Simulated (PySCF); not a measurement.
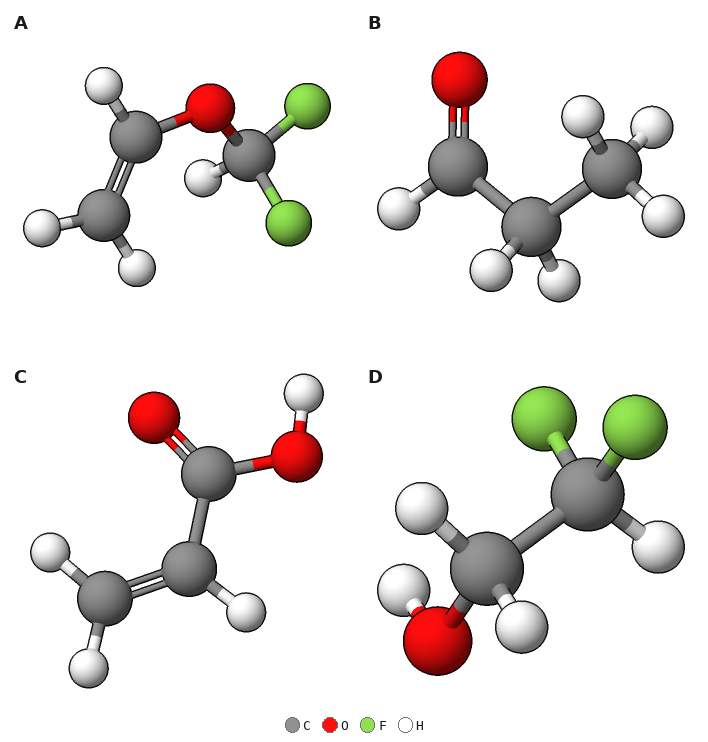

(Drawn from a calculation with PySCF.)

Question: Which panel belongs to which SMILES?
(1) C=CC(=O)O
(2) CCC=O
(3) C=COC(F)F
(4) OCC(F)F

Answer: A is (3), B is (2), C is (1), D is (4).

Run times: 4 timed runs behind this (inputs of 9 to 10 atoms) took 14 to 65 s of wall time each, on one thread of Arm Neoverse V1 or Arm Neoverse V2. The hosts were shared, so the times are rough.
